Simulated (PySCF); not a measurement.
## Electronic structure of C$_{10}$H$_{10}$Cl$_{2}$Zr in real space

```csv
atom,x (Å),y (Å),z (Å)
Zr,0.6810,-0.0345,-0.0011
C,-1.3368,0.2296,1.4704
C,-0.4124,1.2163,1.8785
C,0.7017,0.5562,2.4630
C,0.4722,-0.8304,2.3965
C,-0.7783,-1.0409,1.7587
H,-2.3079,0.4124,1.0140
H,-0.5303,2.2941,1.7714
H,1.5947,1.0416,2.8518
H,1.1573,-1.6087,2.7253
H,-1.2381,-2.0081,1.5571
C,-1.2051,-0.6098,-1.5344
C,-0.0575,-1.1840,-2.1211
C,0.8047,-0.1335,-2.5214
C,0.1736,1.0927,-2.2101
C,-1.0589,0.8059,-1.5832
H,-2.0600,-1.1542,-1.1355
H,0.1519,-2.2479,-2.2135
H,1.7914,-0.2507,-2.9665
H,0.5899,2.0838,-2.3780
H,-1.7817,1.5412,-1.2319
Cl,2.3128,1.7415,-0.0075
Cl,2.1932,-1.9228,-0.0041
```

Geometry: PBE0-D3(BJ)/def2-SVP.

The calculation used PySCF 2.14.0, PBE/pcJ-1 Zr:dyall-v2z Cl:us-pcJ-1, SCF density, gas phase, X2C.

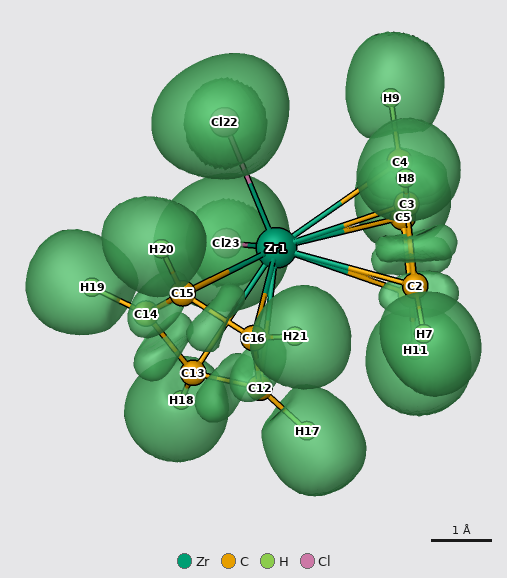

Figure 1. Isosurface of the electron localisation function at 0.8 (green), seen at an oblique angle. Only the valence region is drawn (cores and ρ < 0.01 e/Å³ removed).

**What do the ELF domains correspond to?**

At this value the surface marks out ten regions between bonded C–C atoms (shared pairs), ten regions around hydrogen nuclei and two regions wrapped around Cl (the valence shell of each).


C–C (1.41 Å): the ELF peaks at about 0.95 between the atoms (a covalent bond). Zr–Cl (2.41 Å): the ELF peaks at about 0.85 in the valence shell of Cl, 0.8 Å from its nucleus, and is about 0.35 at the midpoint.

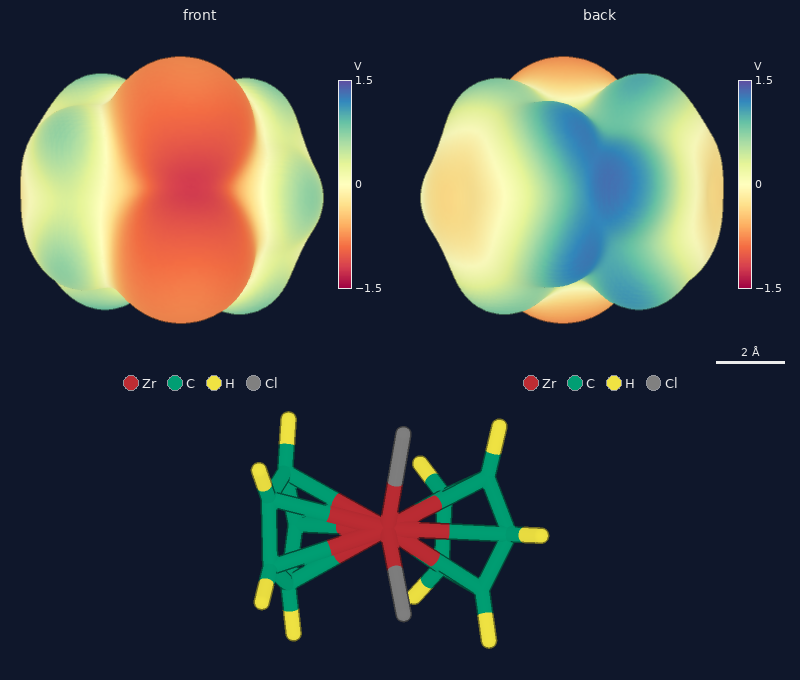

Figure 2. The electrostatic potential painted on the density surface at 0.001 e/bohr³, seen at a tilt and from behind; red is negative and blue positive. The bare structure is drawn below in the same view.

**Describe the electrostatic potential map.**

The most negative region (about −1.2 V) lies over Cl22 and Cl23, the most positive (about +1.3 V) over H7 and H17.

The PySCF run behind this (23 atoms in its input) took 9.6 min of wall time on 2 threads of Arm Neoverse V1, with a peak memory of 4.7 GiB. The host was shared, so the time is rough.
